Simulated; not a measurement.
# C2H4FNSi: geometry optimisation

The task: find the minimum of C2H4FNSi nearest to the start.

The runs use an electronic-structure code; RHF/def2-SVPD.

### 1 Starting geometry

SMILES `C[SiH](F)C#N`, 9 atoms, charge 0, spin multiplicity 1.

Atoms are counted from 1 here; the program's logs count them from 0.

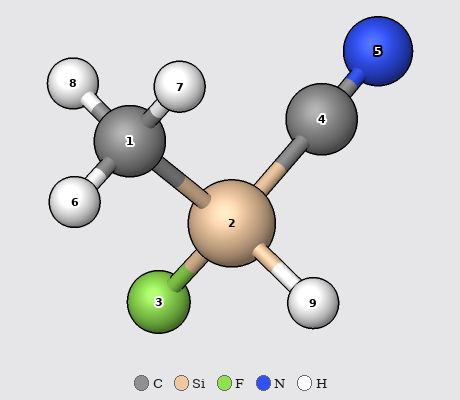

As it starts; carbon grey, silicon light orange, fluorine green, nitrogen blue, hydrogen white; atoms are numbered from 1 in the order of the file.

As a file:

| atom | x (Å) | y (Å) | z (Å) |
| --- | --- | --- | --- |
| C1 | -0.7294 | -1.0286 | -0.1425 |
| Si2 | 0.6363 | 0.1306 | 0.3612 |
| F3 | 2.0696 | -0.3415 | -0.3075 |
| C4 | 0.2915 | 1.8382 | -0.3105 |
| N5 | 0.0275 | 2.9020 | -0.7255 |
| H6 | -0.5250 | -2.0507 | 0.2307 |
| H7 | -1.6926 | -0.6871 | 0.2856 |
| H8 | -0.8314 | -1.0651 | -1.2438 |
| H9 | 0.8420 | 0.2559 | 1.8353 |

### 2 Relaxation

The input, input.yaml:

```yaml
crystal:
  periodic: [false, false, false]
  atoms:
    - { symbol: C, position_ang: [-0.729356, -1.028636, -0.142488] }
    - { symbol: Si, position_ang: [0.636307, 0.130627, 0.361172] }
    - { symbol: F, position_ang: [2.069636, -0.341516, -0.30746] }
    - { symbol: C, position_ang: [0.291478, 1.83822, -0.310546] }
    - { symbol: "N", position_ang: [0.02746, 2.902016, -0.72548] }
    - { symbol: H, position_ang: [-0.52501, -2.050682, 0.230686] }
    - { symbol: H, position_ang: [-1.692604, -0.687054, 0.285599] }
    - { symbol: H, position_ang: [-0.831381, -1.065115, -1.243844] }
    - { symbol: H, position_ang: [0.84197, 0.255939, 1.835261] }
basis:
  gaussian: { orbitals: def2-SVPD }
hamiltonian:
  xc: hf
output:
  forces: true
relax:
  f_tol: 0.003
  max_steps: 120
```

Started as:

```
dft run input.yaml --threads 1 --pin off --max-ram 2560MiB --backend cpu --events-out ev --progress --plain --runs-dir out
```

Output:

```text
Warning: RAYON_NUM_THREADS=1 ignored (pool sized by the plan → 1); use --threads N
The last accepted step is kept in <dir> (removed where the run ends without a failure and the disk answers)
Engine: dft, aarch64-unknown-linux-gnu
Functional definition: HF
  exchange = exact_x
  correlation = 0
1466 factors; integrals over basis functions are off by at most 4.3e-4 eV
mean field evaluation 1: about -14164.8886 eV, gradient 4.0e1 eV
mean field evaluation 2: about -14165.0112 eV, gradient 4.0e1 eV
mean field evaluation 4: about -14168.8099 eV, gradient 5.1e0 eV
mean field evaluation 8: about -14168.9001 eV, gradient 3.9e-1 eV
mean field -14168.90069439 eV, -520.6974964932 hartree, gradient 5.0e-5 eV, S^2 0.000000; 0 other end points of the search recorded, 0 dependent functions left out
the calculation of the forces begins
reference -14168.90069439 eV, -520.6974964932 hartree; 23, 23 occupied and 116, 116 virtual orbitals, 1466 factors
relax step   1: F+E_penalty+E_count = -14168.90069439 eV  Δ(F+E_penalty+E_count) = +0.000e0 eV  max|allowed force component| = 4.559e0 eV/Å  Δτ_max = 0.0000 Å  (41 SCF iters, accepted)
these checks for a lower state are left out or cut short: starts, cluster_reference, orbital_swaps, neighbouring_geometries, increment
1466 factors; integrals over basis functions are off by at most 3.9e-4 eV
mean field evaluation 16: about -14169.0249 eV, gradient 1.1e0 eV
mean field -14169.02769468 eV, -520.7021636674 hartree, gradient 1.5e-5 eV, S^2 0.000000; 0 other end points of the search recorded, 0 dependent functions left out
the calculation of the forces begins
reference -14169.02769468 eV, -520.7021636674 hartree; 23, 23 occupied and 116, 116 virtual orbitals, 1466 factors
relax step   2: F+E_penalty+E_count = -14169.02769468 eV  Δ(F+E_penalty+E_count) = -1.270e-1 eV  max|allowed force component| = 1.080e0 eV/Å  Δτ_max = 0.0377 Å  (41 SCF iters, accepted)
these checks for a lower state are left out or cut short: starts, cluster_reference, orbital_swaps, neighbouring_geometries, increment
1466 factors; integrals over basis functions are off by at most 3.9e-4 eV
mean field -14169.04033873 eV, -520.7026283280 hartree, gradient 1.5e-5 eV, S^2 0.000000; 0 other end points of the search recorded, 0 dependent functions left out
the calculation of the forces begins
reference -14169.04033873 eV, -520.7026283280 hartree; 23, 23 occupied and 116, 116 virtual orbitals, 1466 factors
relax step   3: F+E_penalty+E_count = -14169.04033873 eV  Δ(F+E_penalty+E_count) = -1.264e-2 eV  max|allowed force component| = 2.560e-1 eV/Å  Δτ_max = 0.0113 Å  (40 SCF iters, accepted)
these checks for a lower state are left out or cut short: starts, cluster_reference, orbital_swaps, neighbouring_geometries, increment
1466 factors; integrals over basis functions are off by at most 3.9e-4 eV
mean field evaluation 32: about -14168.8973 eV, gradient 1.3e0 eV
mean field -14169.04151527 eV, -520.7026715649 hartree, gradient 1.5e-5 eV, S^2 0.000000; 0 other end points of the search recorded, 0 dependent functions left out
the calculation of the forces begins
reference -14169.04151527 eV, -520.7026715649 hartree; 23, 23 occupied and 116, 116 virtual orbitals, 1466 factors
relax step   4: F+E_penalty+E_count = -14169.04151527 eV  Δ(F+E_penalty+E_count) = -1.177e-3 eV  max|allowed force component| = 1.879e-2 eV/Å  Δτ_max = 0.0046 Å  (41 SCF iters, accepted)
these checks for a lower state are left out or cut short: starts, cluster_reference, orbital_swaps, neighbouring_geometries, increment
1466 factors; integrals over basis functions are off by at most 3.9e-4 eV
mean field -14169.04153997 eV, -520.7026724726 hartree, gradient 1.5e-5 eV, S^2 0.000000; 0 other end points of the search recorded, 0 dependent functions left out
the calculation of the forces begins
reference -14169.04153997 eV, -520.7026724726 hartree; 23, 23 occupied and 116, 116 virtual orbitals, 1466 factors
relax step   5: F+E_penalty+E_count = -14169.04153997 eV  Δ(F+E_penalty+E_count) = -2.470e-5 eV  max|allowed force component| = 8.191e-3 eV/Å  Δτ_max = 0.0013 Å  (40 SCF iters, accepted)
these checks for a lower state are left out or cut short: starts, cluster_reference, orbital_swaps, neighbouring_geometries, increment
1466 factors; integrals over basis functions are off by at most 3.9e-4 eV
mean field -14169.04154752 eV, -520.7026727499 hartree, gradient 1.5e-5 eV, S^2 0.000000; 0 other end points of the search recorded, 0 dependent functions left out
the calculation of the forces begins
reference -14169.04154752 eV, -520.7026727499 hartree; 23, 23 occupied and 116, 116 virtual orbitals, 1466 factors
relax step   6: F+E_penalty+E_count = -14169.04154752 eV  Δ(F+E_penalty+E_count) = -7.544e-6 eV  max|allowed force component| = 4.166e-3 eV/Å  Δτ_max = 0.0012 Å  (40 SCF iters, accepted)
these checks for a lower state are left out or cut short: starts, cluster_reference, orbital_swaps, neighbouring_geometries, increment
1466 factors; integrals over basis functions are off by at most 3.9e-4 eV
mean field evaluation 64: about -14169.0416 eV, gradient 2.3e-5 eV
mean field -14169.04155271 eV, -520.7026729408 hartree, gradient 1.5e-5 eV, S^2 0.000000; 0 other end points of the search recorded, 0 dependent functions left out
the calculation of the forces begins
reference -14169.04155271 eV, -520.7026729408 hartree; 23, 23 occupied and 116, 116 virtual orbitals, 1466 factors
relax step   7: F+E_penalty+E_count = -14169.04155271 eV  Δ(F+E_penalty+E_count) = -5.197e-6 eV  max|allowed force component| = 3.037e-3 eV/Å  Δτ_max = 0.0019 Å  (41 SCF iters, accepted)
these checks for a lower state are left out or cut short: starts, cluster_reference, orbital_swaps, neighbouring_geometries, increment
1466 factors; integrals over basis functions are off by at most 3.9e-4 eV
mean field -14169.04155313 eV, -520.7026729563 hartree, gradient 4.7e-5 eV, S^2 0.000000; 0 other end points of the search recorded, 0 dependent functions left out
the calculation of the forces begins
reference -14169.04155313 eV, -520.7026729563 hartree; 23, 23 occupied and 116, 116 virtual orbitals, 1466 factors
relax step   8: F+E_penalty+E_count = -14169.04155313 eV  Δ(F+E_penalty+E_count) = -4.202e-7 eV  max|allowed force component| = 2.383e-4 eV/Å  Δτ_max = 0.0004 Å  (24 SCF iters, accepted)
1466 factors; integrals over basis functions are off by at most 3.9e-4 eV
mean field -14169.04155313 eV, -520.7026729563 hartree, gradient 4.7e-5 eV, S^2 0.000000; 1 other end points of the search recorded, 0 dependent functions left out
the calculation of the forces begins
reference -14169.04155313 eV, -520.7026729563 hartree; 23, 23 occupied and 116, 116 virtual orbitals, 1466 factors
Total energy: -14169.04155313 eV, -520.7026729563 hartree
Atom 0 at    -0.725949    -1.026592    -0.139320 Å, force     0.000064     0.000181     0.000170 eV/Å
Atom 1 at     0.636806     0.128184     0.359793 Å, force    -0.000136    -0.000113    -0.000146 eV/Å
Atom 2 at     2.031669    -0.327890    -0.303842 Å, force     0.000090     0.000037     0.000014 eV/Å
Atom 3 at     0.293411     1.843591    -0.314428 Å, force     0.000041    -0.000013     0.000099 eV/Å
Atom 4 at     0.041144     2.878655    -0.707886 Å, force    -0.000007     0.000062    -0.000023 eV/Å
Atom 5 at    -0.525577    -2.033872     0.230980 Å, force    -0.000006     0.000176    -0.000053 eV/Å
Atom 6 at    -1.679904    -0.693213     0.274951 Å, force    -0.000050    -0.000103    -0.000168 eV/Å
Atom 7 at    -0.820808    -1.071011    -1.225517 Å, force    -0.000126    -0.000238    -0.000025 eV/Å
Atom 8 at     0.837709     0.255946     1.808169 Å, force     0.000129     0.000011     0.000132 eV/Å
Dipole moment:    -0.278605    -0.722438     0.352599 e Å
```

It took 35 s on 1 thread of Arm Neoverse V2, shared host; peak memory 0.32 GiB.

Step by step:

| step | energy from step 1 (eV) | largest force component (eV/Å) |
| --- | --- | --- |
| 1 | 0.0000 | 4.5586 |
| 2 | -0.1270 | 1.0805 |
| 3 | -0.1396 | 0.2560 |
| 4 | -0.1408 | 0.0188 |
| 5 | -0.1408 | 0.0082 |
| 6 | -0.1409 | 0.0042 |
| 7 | -0.1409 | 0.0030 |
| 8 | -0.1409 | 0.0002 |

Bond lengths before and after, largest changes first:

| bond | before (Å) | after (Å) | change (Å) |
| --- | --- | --- | --- |
| Si2–F3 | 1.651 | 1.611 | -0.040 |
| C4–N5 | 1.172 | 1.136 | -0.036 |
| Si2–H9 | 1.494 | 1.468 | -0.026 |
| C1–H7 | 1.108 | 1.092 | -0.016 |
| C1–H8 | 1.107 | 1.091 | -0.015 |
| C1–H6 | 1.107 | 1.092 | -0.015 |
| Si2–C4 | 1.867 | 1.875 | +0.008 |
| C1–Si2 | 1.861 | 1.855 | -0.006 |

### 3 What came out

| quantity | value |
| --- | --- |
| energy gained | 0.1409 eV |
| root mean square move | 0.023 Å |
| dipole moment | 4.09 D |

In words: Bond lengths: C1–Si2 1.855 Å, C1–H6 1.092 Å, C1–H7 1.092 Å, C1–H8 1.091 Å, Si2–F3 1.611 Å, Si2–C4 1.875 Å, Si2–H9 1.468 Å, C4–N5 1.136 Å. Angles: Si2–C1–H6 110.4°, Si2–C1–H7 110.5°, Si2–C1–H8 110.9°, H6–C1–H7 108.3°, H6–C1–H8 108.4°, H7–C1–H8 108.3°, C1–Si2–F3 110.4°, C1–Si2–C4 109.8°, C1–Si2–H9 114.9°, F3–Si2–C4 105.6°, F3–Si2–H9 108.2°, C4–Si2–H9 107.5°, Si2–C4–N5 177.6°. No frequencies were computed here.
